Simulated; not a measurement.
C$_{2}$H$_{11}$SbSi$_{2}$: nudged elastic band (part 2 of 2)

The same run, continued: C$_{2}$H$_{11}$SbSi$_{2}$, SMILES C[CH]([SbH2])[SiH2][SiH3]; RHF/def2-SVP. It belongs to a series of runs on one base structure; here: band between the two ends.

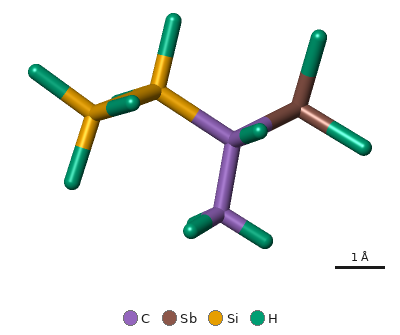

**Figure 1.** The structure as given in the input (stick view, seen at a tilt). Sticks mark near contacts.

The last band as extended XYZ, continued:
```
16
Properties=species:S:1:pos:R:3:forces:R:3 image=5 energy=-24462.64100
C    -0.8172   -1.4368   -0.5823   -0.0018  -0.0041  -0.0018
C     0.4810   -0.6466   -0.3233   -0.0025   0.0021  -0.0023
Sb    1.9691   -1.0646   -1.8991   -0.0083   0.0022  -0.0096
Si    0.1816    1.2176   -0.1249    0.0034  -0.0019   0.0086
Si   -1.2403    1.7376    1.7034   -0.0034  -0.0039   0.0027
H    -0.6284   -2.4418   -0.9668    0.0095  -0.0194   0.0511
H    -1.4652   -0.9347   -1.3047    0.0244  -0.0202  -0.0411
H    -1.3914   -1.5577    0.3395   -0.0224   0.0478  -0.0061
H     0.9512   -1.0095    0.5930    0.0039  -0.0034   0.0002
H     3.3006   -0.4557   -1.0295   -0.0066  -0.0009  -0.0110
H     2.2399   -2.6644   -1.3760    0.0030   0.0059  -0.0106
H     1.4752    1.9233    0.0714    0.0011  -0.0025   0.0072
H    -0.4357    1.7486   -1.3703    0.0029   0.0034   0.0032
H    -0.6479    1.2416    2.9720   -0.0033  -0.0033   0.0042
H    -1.4183    3.2080    1.8064    0.0006  -0.0015   0.0043
H    -2.5768    1.1125    1.5358   -0.0004  -0.0005   0.0009
16
Properties=species:S:1:pos:R:3:forces:R:3 image=6 energy=-24462.66964
C    -0.8110   -1.4446   -0.5968    0.0110   0.0044   0.0020
C     0.4705   -0.6371   -0.3242   -0.0106  -0.0022   0.0039
Sb    1.9801   -1.0740   -1.8733   -0.0039   0.0025  -0.0020
Si    0.1570    1.2278   -0.1500    0.0064   0.0000   0.0057
Si   -1.2264    1.7410    1.7115   -0.0067   0.0013  -0.0025
H    -0.6100   -2.5171   -0.6471   -0.0040  -0.0046  -0.0016
H    -1.2815   -1.1539   -1.5391    0.0007  -0.0015  -0.0049
H    -1.5535   -1.2983    0.1923    0.0026  -0.0002   0.0049
H     0.9208   -0.9775    0.6114   -0.0005   0.0029  -0.0013
H     3.3034   -0.4710   -0.9893    0.0020   0.0023   0.0011
H     2.2390   -2.6744   -1.3490    0.0018  -0.0070  -0.0016
H     1.4487    1.9440    0.0200    0.0007  -0.0009  -0.0008
H    -0.4853    1.7469   -1.3873   -0.0029   0.0023   0.0001
H    -0.6263    1.2012    2.9588    0.0012  -0.0015  -0.0036
H    -1.3674    3.2121    1.8523    0.0000   0.0010   0.0015
H    -2.5807    1.1524    1.5542    0.0024   0.0011  -0.0010
```

This output came from the following input.

The input:
```yaml
crystal:
  periodic: [false, false, false]
  atoms:
    - { symbol: C, position_ang: [-0.814539, -1.452046, -0.578627] }
    - { symbol: C, position_ang: [0.467921, -0.649646, -0.297948] }
    - { symbol: Sb, position_ang: [2.012115, -1.135765, -1.797503] }
    - { symbol: Si, position_ang: [0.167845, 1.2225, -0.18346] }
    - { symbol: Si, position_ang: [-1.240306, 1.791378, 1.643024] }
    - { symbol: H, position_ang: [-1.266397, -1.174525, -1.534456] }
    - { symbol: H, position_ang: [-1.568655, -1.284465, 0.195349] }
    - { symbol: H, position_ang: [-0.624194, -2.52728, -0.606366] }
    - { symbol: H, position_ang: [0.893741, -0.967724, 0.656351] }
    - { symbol: H, position_ang: [3.315311, -0.506106, -0.901222] }
    - { symbol: H, position_ang: [2.259895, -2.722681, -1.224995] }
    - { symbol: H, position_ang: [1.463591, 1.9326, -0.018699] }
    - { symbol: H, position_ang: [-0.454004, 1.708252, -1.444617] }
    - { symbol: H, position_ang: [-0.649901, 1.295401, 2.913079] }
    - { symbol: H, position_ang: [-1.399353, 3.264496, 1.737007] }
    - { symbol: H, position_ang: [-2.585871, 1.18311, 1.487483] }
basis:
  gaussian: { orbitals: def2-SVP }
hamiltonian:
  xc: hf
neb:
  order_check: false
  images: 5
  f_tol: 0.03
  max_iterations: 60
  final_atoms:
    - { symbol: C, position_ang: [-0.81095322, -1.44464883, -0.59675609] }
    - { symbol: C, position_ang: [0.47050807, -0.63711013, -0.32419289] }
    - { symbol: Sb, position_ang: [1.98007005, -1.07395816, -1.87329482] }
    - { symbol: Si, position_ang: [0.15695375, 1.22784215, -0.15000195] }
    - { symbol: Si, position_ang: [-1.22640662, 1.74103734, 1.71146715] }
    - { symbol: H, position_ang: [-0.6100105, -2.51705108, -0.64712984] }
    - { symbol: H, position_ang: [-1.28153908, -1.1539309, -1.53905541] }
    - { symbol: H, position_ang: [-1.55348146, -1.29828719, 0.19230185] }
    - { symbol: H, position_ang: [0.92075204, -0.9775407, 0.61142988] }
    - { symbol: H, position_ang: [3.30335782, -0.47102848, -0.98934219] }
    - { symbol: H, position_ang: [2.23897291, -2.67443902, -1.34904035] }
    - { symbol: H, position_ang: [1.44868194, 1.94401424, 0.02003954] }
    - { symbol: H, position_ang: [-0.48531234, 1.74692622, -1.38730574] }
    - { symbol: H, position_ang: [-0.62625524, 1.20117542, 2.95878628] }
    - { symbol: H, position_ang: [-1.367416, 3.21210741, 1.85226205] }
    - { symbol: H, position_ang: [-2.58072314, 1.15239071, 1.55423252] }
  initial_path:
    images:
      - { positions_ang: [[-0.814539, -1.452046, -0.578627], [0.467921, -0.649646, -0.297948], [2.012115, -1.135765, -1.797503], [0.167845, 1.2225, -0.18346], [-1.240306, 1.791378, 1.643024], [-1.266397, -1.174525, -1.534456], [-1.568655, -1.284465, 0.195349], [-0.624194, -2.52728, -0.606366], [0.893741, -0.967724, 0.656351], [3.315311, -0.506106, -0.901222], [2.259895, -2.722681, -1.224995], [1.463591, 1.9326, -0.018699], [-0.454004, 1.708252, -1.444617], [-0.649901, 1.295401, 2.913079], [-1.399353, 3.264496, 1.737007], [-2.585871, 1.18311, 1.487483]] }
      - { positions_ang: [[-0.81206199, -1.44431715, -0.57086754], [0.45697345, -0.64553009, -0.2901959], [1.9543852, -1.08934574, -1.82177485], [0.18259277, 1.22250771, -0.17203672], [-1.20615373, 1.74572142, 1.63358307], [-1.07854882, -1.4270229, -1.55497597], [-1.60405905, -1.09530263, -0.0915768], [-0.74647735, -2.40158573, -0.34319772], [0.88749964, -0.97145639, 0.67961678], [3.27268057, -0.45417432, -0.88600374], [2.22119432, -2.69501105, -1.23841368], [1.458139, 1.92436917, -0.00286431], [-0.4940517, 1.71146965, -1.4229501], [-0.6023546, 1.25110038, 2.89637431], [-1.37508687, 3.20959564, 1.741001], [-2.53747185, 1.13648103, 1.48868218]] }
      - { positions_ang: [[-0.80958498, -1.43658831, -0.56310809], [0.44602591, -0.64141418, -0.2824438], [1.89665541, -1.04292649, -1.84604671], [0.19734054, 1.22251543, -0.16061344], [-1.17200147, 1.70006484, 1.62414214], [-0.89070064, -1.67952081, -1.57549594], [-1.6394631, -0.90614025, -0.37850261], [-0.86876069, -2.27589145, -0.08002944], [0.88125828, -0.97518877, 0.70288256], [3.23005014, -0.40224264, -0.87078548], [2.18249365, -2.66734109, -1.25183235], [1.45268699, 1.91613834, 0.01297039], [-0.53409941, 1.7146873, -1.4012832], [-0.5548082, 1.20679976, 2.87966961], [-1.35082074, 3.15469527, 1.744995], [-2.4890727, 1.08985206, 1.48988136]] }
      - { positions_ang: [[-0.80710796, -1.42885946, -0.55534863], [0.43507836, -0.63729827, -0.2746917], [1.83892561, -0.99650723, -1.87031856], [0.2120883, 1.22252314, -0.14919016], [-1.1378492, 1.65440826, 1.61470121], [-0.70285245, -1.93201871, -1.5960159], [-1.67486715, -0.71697788, -0.66542841], [-0.99104404, -2.15019718, 0.18313885], [0.87501692, -0.97892116, 0.72614835], [3.18741972, -0.35031096, -0.85556722], [2.14379297, -2.63967114, -1.26525103], [1.44723499, 1.9079075, 0.02880508], [-0.57414711, 1.71790495, -1.3796163], [-0.5072618, 1.16249914, 2.86296492], [-1.32655461, 3.09979491, 1.74898899], [-2.44067355, 1.04322308, 1.49108054]] }
      - { positions_ang: [[-0.80838972, -1.43412258, -0.56915112], [0.44688827, -0.63723556, -0.2911921], [1.88597376, -1.02232421, -1.87131065], [0.19371012, 1.22429615, -0.14946076], [-1.16736834, 1.68328462, 1.64695652], [-0.67190513, -2.1270295, -1.27972055], [-1.54375779, -0.86262889, -0.95663741], [-1.17852318, -1.86622718, 0.18619318], [0.89026196, -0.97846101, 0.68790886], [3.22606575, -0.39055013, -0.90015888], [2.17551962, -2.65126043, -1.2931808], [1.4477173, 1.91994308, 0.02588324], [-0.54453552, 1.7275787, -1.38217945], [-0.54692628, 1.17539123, 2.89490537], [-1.34017507, 3.13723241, 1.78341335], [-2.48735674, 1.07961229, 1.5121312]] }
      - { positions_ang: [[-0.80967147, -1.4393857, -0.5829536], [0.45869817, -0.63717284, -0.30769249], [1.93302191, -1.04814118, -1.87230273], [0.17533193, 1.22606915, -0.14973136], [-1.19688748, 1.71216098, 1.67921184], [-0.64095781, -2.32204029, -0.9634252], [-1.41264843, -1.00827989, -1.24784641], [-1.36600232, -1.58225719, 0.18924752], [0.905507, -0.97800085, 0.64966937], [3.26471179, -0.43078931, -0.94475054], [2.20724626, -2.66284973, -1.32111058], [1.44819962, 1.93197866, 0.02296139], [-0.51492393, 1.73725246, -1.38474259], [-0.58659076, 1.18828333, 2.92684582], [-1.35379553, 3.17466991, 1.8178377], [-2.53403994, 1.1160015, 1.53318186]] }
      - { positions_ang: [[-0.81095322, -1.44464883, -0.59675609], [0.47050807, -0.63711013, -0.32419289], [1.98007005, -1.07395816, -1.87329482], [0.15695375, 1.22784215, -0.15000195], [-1.22640662, 1.74103734, 1.71146715], [-0.6100105, -2.51705108, -0.64712984], [-1.28153908, -1.1539309, -1.53905541], [-1.55348146, -1.29828719, 0.19230185], [0.92075204, -0.9775407, 0.61142988], [3.30335782, -0.47102848, -0.98934219], [2.23897291, -2.67443902, -1.34904035], [1.44868194, 1.94401424, 0.02003954], [-0.48531234, 1.74692622, -1.38730574], [-0.62625524, 1.20117542, 2.95878628], [-1.367416, 3.21210741, 1.85226205], [-2.58072314, 1.15239071, 1.55423252]] }
```

Run as:
```bash
dft run input.yaml --threads 2 --pin off --max-ram 3072MiB --backend cpu --events-out ev --progress --plain --runs-dir out
```

Key numbers:

```tsv
quantity	value
outcome	converged
highest image above the start	0.131 eV
highest image above the end	0.131 eV
hardware	2 threads of Arm Neoverse V2, 24 GiB of memory available, shared host
wall time	3.5 min (CPU time 6.7 min)
peak memory	0.44 GiB
```

Notes:

Whether the highest image is a saddle point, and of what order, was not checked.
